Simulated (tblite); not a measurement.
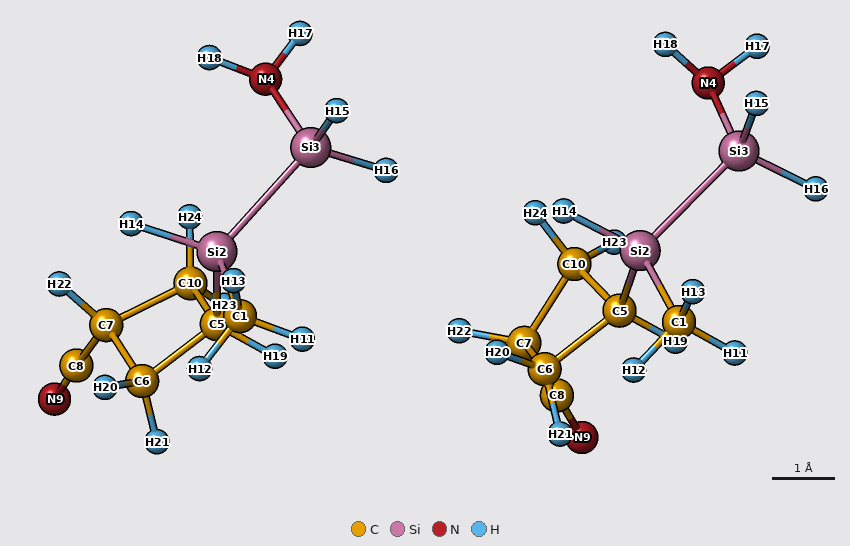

Two geometries of C₆H₁₄N₂Si₂, drawn at one scale. One is the start of a relaxation, the other its converged end. The picture is a ball-and-stick view, seen from a free direction.

The calculation used GFN2-xTB geometry optimisation, gas phase in tblite. 

Which of the two is the end point?

Answer. The left one is the relaxed one. Over 162 geometry steps the energy falls by 10.5 kcal/mol. The atom that moves furthest after the best rigid fit is N9 (1.79 Å). Largest moves by element: N 1.79 Å, H 1.40 Å, C 1.04 Å, Si 0.10 Å. Some distances before and after: C1–Si2 1.841 → 1.903 Å, Si3–N4 1.689 → 1.728 Å, Si3–H16 1.490 → 1.467 Å, N4–H17 1.029 → 1.008 Å. Among the angles between lasting bonds that change: Si3–N4–H17 108.7° → 118.4°, Si3–N4–H18 110.9° → 119.0°, N4–Si3–H15 106.3° → 113.9°. Among other motions, torsion angles change about Si2–Si3 by about 20°.

A run of the GFN2-xTB geometry optimisation behind this (24 atoms in its input) took 1.6 s of wall time on one thread of Arm Neoverse V2, with a peak memory of 0.18 GiB. The host was shared with other jobs.
